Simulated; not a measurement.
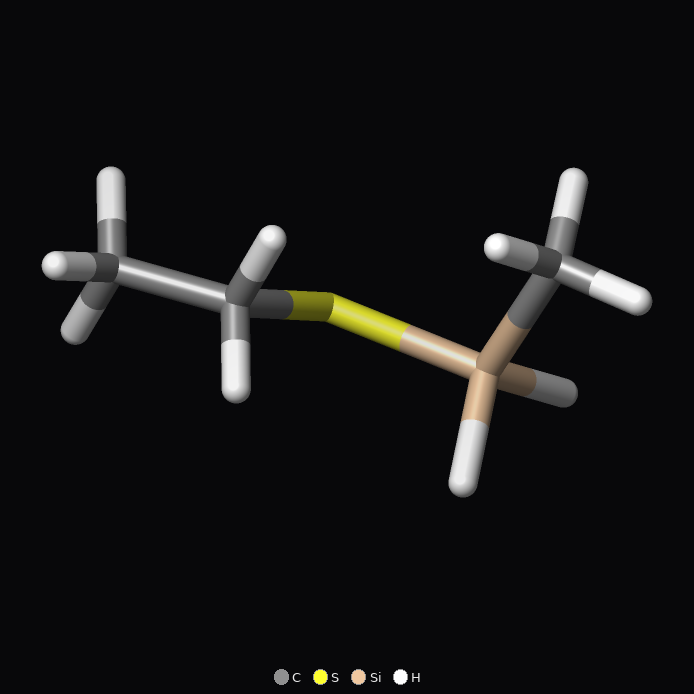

A stick model of a molecule.

Computed geometry: PBE-D4/def2-SVP optimisation. No frequency run is at hand to confirm it as a minimum.

Question: Give the formula.

Answer: C₃H₁₀SSi, 15 atoms: 3 carbon, 10 hydrogen, 1 sulfur and 1 silicon.

Question: Name functional groups in it.

Answer: Among them: Si–H bond.

Question: What is its SMILES?

Answer: CCS[SiH2]C

Question: Does it have rings?

Answer: It has no ring.

Question: Give the symmetry (Schoenflies symbol).

Answer: C1.

The run behind this (15 atoms in its input) needed 20 s of wall time on 2 threads of AMD EPYC 7R13. The host was shared, so the time is rough. The program was a development build.
